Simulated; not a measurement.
Single-point calculation of NbN

The run: single-point calculation of NbN (P6₃/mmc, 4 atoms in the cell). Method and program: DFT, PBE, all-electron LAPW, scalar-relativistic, no spin polarisation.

It belongs to a series of runs on one base structure; here: NiAs relaxed under pressure, LAPW.

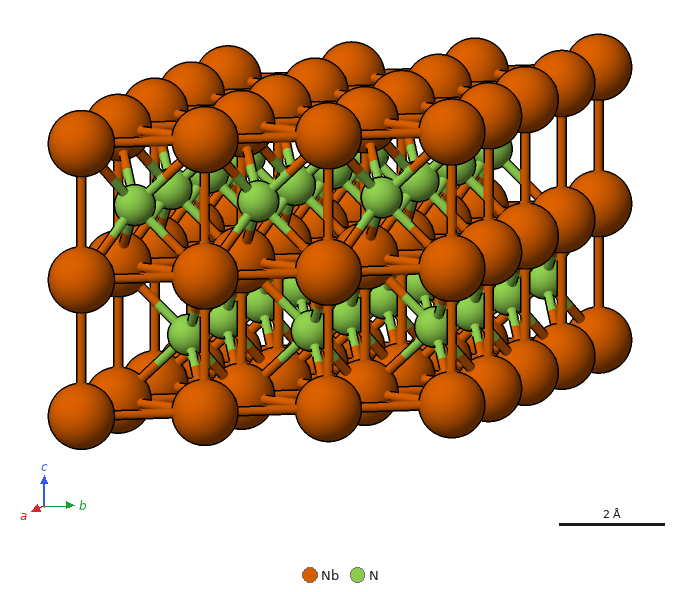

**Figure 1.** The structure as given in the input (ball-and-stick view of the cell of the calculation, repeated 4 × 3 × 1, seen slightly off an axis).

Key numbers:

```json
{"quantity": "outcome", "value": "converged"}
{"quantity": "space group (tolerance 0.01 Å)", "value": "P6₃/mmc (194)"}
{"quantity": "electrons in bands (core shells apart)", "value": "76"}
{"quantity": "free energy", "value": "−210861.1700 eV"}
{"quantity": "Fermi energy", "value": "34.593 eV"}
{"quantity": "pressure", "value": "410.39 GPa"}
{"quantity": "largest force (length of the vector)", "value": "under 0.001 eV/Å"}
{"quantity": "hardware", "value": "1 thread of Intel Xeon (Sapphire Rapids), 64 GiB of memory available, shared host"}
{"quantity": "wall time", "value": "35 s"}
{"quantity": "peak memory", "value": "0.65 GiB"}
```

Notes:

The cell is under a pressure of 410 GPa at this level, so it is not at its equilibrium volume.

Input file:
```yaml
crystal:
  lattice:
    - [2.4215332979, 0.0, 0.0]
    - [-1.210766649, 2.0971093521, 0.0]
    - [0.0, 0.0, 5.2526103847]
  atoms:
    - { symbol: Nb, position: [0.0, 0.0, 0.0] }
    - { symbol: Nb, position: [0.0, 0.0, 0.5] }
    - { symbol: "N", position: [0.3333333333, 0.6666666667, 0.25] }
    - { symbol: "N", position: [0.6666666667, 0.3333333333, 0.75] }
kpoints:
  mp_grid: { grid: [12, 12, 7] }
scf:
  occupations: { method: fermi_dirac, width: 0.05 }
hamiltonian:
  xc: pbe
  pseudopotentials: { kind: all_electron, lapw: { basis_error: 0.0005 } }
output:
  forces: true
  stress: true
  eigenvalues: true
  populations: true
```

Command:
```bash
dft run input.yaml --threads 1 --pin off --max-ram 3584MiB --backend cpu --events-out ev --progress --plain --runs-dir out
```

Log:
```
Nb: projections on atomic orbitals take those of the free atom 1s2 2s2 2p6 3s2 3p6 3d10 4s2 4p6 4d4 5s1, of charge +0.00 (hamiltonian.pseudopotentials.projection_atoms)
N: projections on atomic orbitals take those of the free atom 1s2 2s2 2p3, of charge +0.00 (hamiltonian.pseudopotentials.projection_atoms)
LAPW: plane waves up to 10.763 Å⁻¹, error target 5.0e-4 eV per atom; small_component_spin mean_spin; N in spheres of 0.873 Å, 7 of its electrons in bands, Dirac shells []; Nb in spheres of 1.045 Å, 31 of its electrons in bands, Dirac shells [] (how accurate: hamiltonian.pseudopotentials.lapw.basis_error, Limitations)
Engine: dft, x86_64-unknown-linux-gnu
Pseudopotentials: kind: all_electron
Pseudopotential: Nb, LAPW, valence charge 31, lapw/all_electron/scalar/gaussian/Nb, Koelling and Harmon's equation, gaussian nucleus
Pseudopotential: N, LAPW, valence charge 7, lapw/all_electron/scalar/gaussian/N, Koelling and Harmon's equation, gaussian nucleus
Functional definition: PBE
  parameter kappa = 0.804
  parameter beta = 0.06672455060314922
  exchange = pbe_x(kappa = kappa, mu = beta*pi^2/3)
  correlation = pbe_c(beta = beta)
Crystal: 4 atoms, lattice volume = 26.674 Å³
Basis set: ecut = 441.31818740984164 eV, 539 PW (Γ), exchange–correlation at level 2
Bands: 46, of which v1, the nominal top of the filled ones, is band 38 counted from 1 (37 counted from 0)
Symmetry: 24 space group operations
Space group: P63/mmc (ITA 194), of the structure as read, at distance tolerance 3.0e-5 Å
k-points: 76 of 1008
Non-local potential: Nb, projectors of the file, none
Non-local potential: N, projectors of the file, none
Initial density: superposition of atomic densities (chi_scale 0.1, normalization cell, long waves kept (reshape's long-wave potential 0.00 eV rms))
Initial wavefunctions: plane waves of lowest kinetic energy (no species holds an atomic orbital)
Functional: x = pbe(κ = 0.804, μ = 0.2195149727645171), c = pbe(β = 0.06672455060314922)
iter 1 solved again at ethr=1.68e-2 eV; its pass at ethr=1.00e-1 eV (dr2=1.28e1 eV) is discarded
SCF iter   1: F=—  HF=-210867.610252 eV  |F-HF|=—  |Δ(HF+E_count)|=         —  Δρ=2.29e-1  dr2=1.28e1  ethr=1.68e-2  ⟨swp⟩=2.0  Hψ=24416  notcnv=0
preconditioner: auto → Kerker (q_TF=auto, 3.248 Å⁻¹)  [metal: Δε(μ)=0.013 eV  Ē_g=24.101 eV  σ=0.050 eV  W_gap=0.07  n_scr=22 (ndim 8)  ℏωp=40.7 eV  f_vac=0.000  D(μ)=1.19/eV (n_scr^D=4)]
iter 2 solved again at ethr=8.57e-4 eV; its pass at ethr=1.68e-2 eV (dr2=6.52e-1 eV) is discarded
SCF iter   2: F=—  HF=-210861.219908 eV  |F-HF|=—  |Δ(HF+E_count)|=    6.39e0  Δρ=4.99e-2  dr2=6.50e-1  ethr=8.57e-4  ⟨swp⟩=2.0  Hψ=16745  notcnv=0
SCF iter   3: F=—  HF=-210861.225752 eV  |F-HF|=—  |Δ(HF+E_count)|=         —  Δρ=4.47e-2  dr2=5.57e-1  ethr=8.55e-4  ⟨swp⟩=2.0  Hψ=10472  notcnv=0
the basis was enlarged: its passes take 963.9 KiB over the memory plan, 1 of 1 planned eigensolver slots
SCF iter   4: F=—  HF=-210861.190806 eV  |F-HF|=—  |Δ(HF+E_count)|=   3.49e-2  Δρ=1.28e-2  dr2=4.13e-2  ethr=7.33e-4  ⟨swp⟩=2.0  Hψ=9734  notcnv=0
SCF iter   5: F=—  HF=-210861.170749 eV  |F-HF|=—  |Δ(HF+E_count)|=   2.01e-2  Δρ=2.85e-3  dr2=9.93e-4  ethr=5.43e-5  ⟨swp⟩=2.0  Hψ=10100  notcnv=0
SCF iter   6: F=—  HF=-210861.170012 eV  |F-HF|=—  |Δ(HF+E_count)|=   7.37e-4  Δρ=9.80e-4  dr2=2.88e-4  ethr=1.31e-6  ⟨swp⟩=2.4  Hψ=9945  notcnv=0
SCF iter   7: F=—  HF=-210861.169973 eV  |F-HF|=—  |Δ(HF+E_count)|=   3.90e-5  Δρ=2.43e-4  dr2=1.65e-5  ethr=3.79e-7  ⟨swp⟩=2.0  Hψ=9896  notcnv=0
SCF iter   8: F=—  HF=-210861.169964 eV  |F-HF|=—  |Δ(HF+E_count)|=   9.11e-6  Δρ=6.28e-5  dr2=8.54e-7  ethr=2.18e-8  ⟨swp⟩=2.1  Hψ=9902  notcnv=0
SCF iter   9: F=—  HF=-210861.169964 eV  |F-HF|=—  |Δ(HF+E_count)|=   1.55e-7  Δρ=1.79e-5  dr2=6.77e-8  ethr=1.12e-9  ⟨swp⟩=2.0  Hψ=9896  notcnv=0
SCF iter  10: F=-210861.169964 eV  HF=-210861.169964 eV  |F-HF|=5.97e-9  |Δ(HF+E_count)|=   3.44e-8  Δρ=4.02e-6  dr2=4.36e-9  ethr=8.91e-11  ⟨swp⟩=3.0  Hψ=10081  notcnv=0
SCF 1 converged in 10 iterations: F = -210861.169964 eV  dr2 = 4.36e-9
```

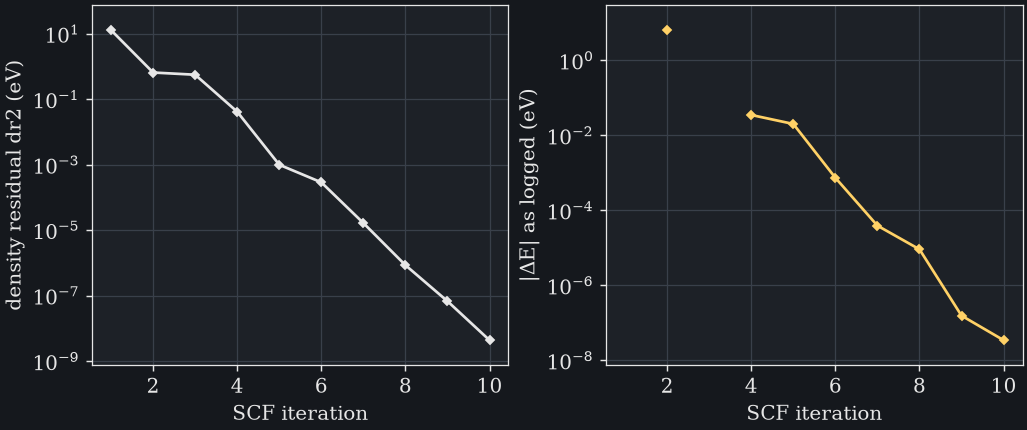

**Figure 2.** Convergence of the self-consistent field: density residual dr2 and size of the energy change against the SCF iteration. The residual falls at every step.

```
SCF converged after 10 iterations
Free energy (F): -210861.169964 eV
Harris-Foulkes:  -210861.169964 eV  (|F-HF|=5.97e-9)
Internal energy: -210861.163433 eV  (E = F + TS)
E sigma→0 (E₀):  -210861.166699 eV
Entropy (-TS):   -0.006531 eV (-1.633 meV/atom)
Fermi energy:    34.592743 eV
--- Per-component energies (eV) ---
  E_band       = -9264.143865
  E_kinetic    = 218245.717519
  E_xc         = -6893.224501
  E_electrostatic = -422213.656451  (all electrons and nuclei)
  E_smearing   = -0.006531  (= −TS)
  E_closure    = 0.000000  (closes the sum)
  E_atoms      = -210834.581276  (free atoms, spherical and without spin; not in F)
  Σ components = -210861.169964   (vs F -210861.169964, Δ=0.00e0)
  Basis errors (estimates in eV, not in F): energy 2.1e-4 per atom: plane waves 1.9e-4 (1.0e-4 summed), levels above the bands 8.6e-82, relativity 2.0e-8, radial functions 2.2e-5, core shells 6.2e-12; eigenvalues (radial functions only) 2.1e-6; not estimated: angular momenta, meshes, grids; target (lapw.basis_error) 5.0e-4; muffin-tin radii N 0.873 Å, Nb 1.045 Å
--- Forces (eV/Å), atoms counted from 1 ---
  atom   1  Nb     0.00000000     0.00000000     0.00000000
  atom   2  Nb     0.00000000    -0.00000000     0.00000000
  atom   3  N      0.00000000    -0.00000000     0.00000000
  atom   4  N     -0.00000000     0.00000000     0.00000000
  max |Σ_I F_I| component: 1.85e-17 eV/Å
--- Stress (GPa, compression-positive) ---
      410.507471      -0.000000       0.000000
       -0.000000     410.507471       0.000000
        0.000000       0.000000     410.156991
  P = ⅓ Tr σ = 410.3906 GPa (4103.906 kbar)
--- Band table (eV; the first three rows and the last of 76) ---
  k-point 0: bands = ["-398.7603", "-398.7603", "-341.1383", "-341.1383", "-306.6624", "-306.6624", "-306.6624", "-306.6624", "-306.6168", "-306.6168", "-156.2429", "-156.2429", "-156.2429", "-156.2429", "-156.2118", "-156.2118", "-156.2118", "-156.2118", "-156.1910", "-156.1909", "-21.1463", "-20.7476", "0.2580", "3.5822", "5.7158", "5.7158", "5.9702", "5.9702", "15.9054", "21.4314", "26.1045", "28.5292", "28.6894", "28.6894", "31.6477", "33.1771", "33.1771", "33.8600", "33.8600", "35.7486", "35.7486", "36.8373", "40.8829", "40.8829", "43.0630", "44.0302"]
  k-point 1: bands = ["-398.7603", "-398.7603", "-341.1383", "-341.1383", "-306.6624", "-306.6624", "-306.6624", "-306.6624", "-306.6168", "-306.6168", "-156.2429", "-156.2429", "-156.2429", "-156.2429", "-156.2118", "-156.2118", "-156.2118", "-156.2118", "-156.1910", "-156.1909", "-21.1274", "-20.7682", "0.3914", "3.3686", "5.7281", "5.7281", "5.9573", "5.9573", "16.1952", "21.1017", "26.3614", "28.5400", "28.8023", "28.8023", "31.6900", "32.3346", "32.3346", "34.7064", "34.7064", "35.8236", "35.8236", "36.2765", "40.7941", "40.7941", "43.3509", "43.6907"]
  k-point 2: bands = ["-398.7603", "-398.7603", "-341.1383", "-341.1383", "-306.6624", "-306.6624", "-306.6624", "-306.6624", "-306.6168", "-306.6168", "-156.2429", "-156.2429", "-156.2429", "-156.2429", "-156.2118", "-156.2118", "-156.2118", "-156.2118", "-156.1910", "-156.1909", "-21.0741", "-20.8257", "0.7769", "2.8111", "5.7626", "5.7626", "5.9212", "5.9212", "16.9733", "20.2745", "26.9608", "28.4805", "29.1369", "29.1369", "31.3144", "31.3144", "31.9278", "35.0131", "35.6516", "35.6516", "36.0178", "36.0178", "40.7017", "40.7017", "42.8291", "42.8291"]
  k-point 75: bands = ["-398.7603", "-398.7603", "-341.1383", "-341.1383", "-306.6624", "-306.6624", "-306.6624", "-306.6624", "-306.6168", "-306.6168", "-156.2426", "-156.2426", "-156.2426", "-156.2426", "-156.2118", "-156.2118", "-156.2118", "-156.2118", "-156.1907", "-156.1907", "-19.4310", "-19.3581", "1.5433", "1.5433", "1.7241", "1.7241", "3.4729", "3.9951", "18.7118", "18.7118", "23.9850", "23.9850", "28.5055", "29.3363", "29.3363", "29.8827", "34.7093", "34.7093", "38.3080", "38.3080", "40.0888", "40.6360", "41.5131", "41.5131", "48.2339", "48.2339"]
--- Löwdin populations: 4 sites ---
  site symbol       q [e]
     0     Nb     40.4764
     1     Nb     40.4764
     2      N      7.4611
     3      N      7.4611
  spilling = 0.001302 (of n_electrons = 96.000000)
```

File populations.tsv:
```
# site	symbol	l	j	q
# orbitals = lowdin
# n_electrons = 96.000000
# spilling = 0.001302
# projection_atom_Nb: 1s2 2s2 2p6 3s2 3p6 3d10 4s2 4p6 4d4 5s1
# projection_atom_N: 1s2 2s2 2p3
0	Nb	0_1S	-	1.999988
0	Nb	0_2S	-	1.999467
0	Nb	0_3S	-	1.990771
0	Nb	0_4S	-	1.858511
0	Nb	0_5S	-	0.392042
0	Nb	1_2P	-	5.999998
0	Nb	1_3P	-	5.999563
0	Nb	1_4P	-	5.943005
0	Nb	2_3D	-	9.999835
0	Nb	2_4D	-	4.293236
1	Nb	0_1S	-	1.999988
1	Nb	0_2S	-	1.999467
1	Nb	0_3S	-	1.990771
1	Nb	0_4S	-	1.858511
1	Nb	0_5S	-	0.392042
1	Nb	1_2P	-	5.999998
1	Nb	1_3P	-	5.999563
1	Nb	1_4P	-	5.943005
1	Nb	2_3D	-	9.999835
1	Nb	2_4D	-	4.293236
2	N	0_1S	-	1.992034
2	N	0_2S	-	1.343605
2	N	1_2P	-	4.125462
3	N	0_1S	-	1.992034
3	N	0_2S	-	1.343605
3	N	1_2P	-	4.125462
```
